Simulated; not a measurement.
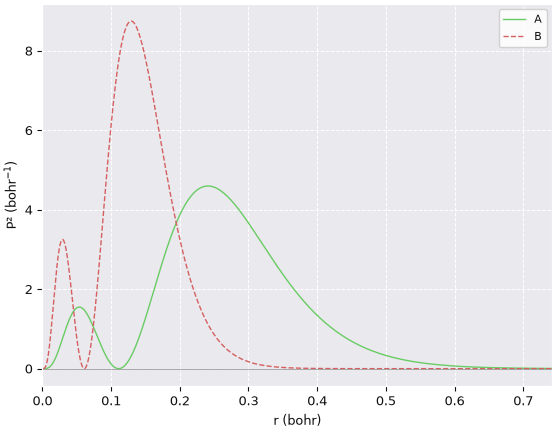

Two nuclei with the same 36 electrons, [Kr], were computed: Fm⁶⁴⁺; Nd²⁴⁺. All numbers are computed, not measured: Dirac Kohn-Sham, PBE, spin-unpolarised, spherical densities, finite nucleus (the in-house radial solver).

The plot shows P² of the 3p3/2 orbital in both runs (large components where relativistic).

> Assign A and B.

A is Nd²⁴⁺ (⟨r⟩ = 0.265 bohr, eigenvalue −1966 eV); B is Fm⁶⁴⁺ (⟨r⟩ = 0.138 bohr, eigenvalue −9066 eV). The larger nuclear charge pulls the orbital in.

Two timed runs behind this needed 0.09 s of wall time each, on one thread (processor not recorded).
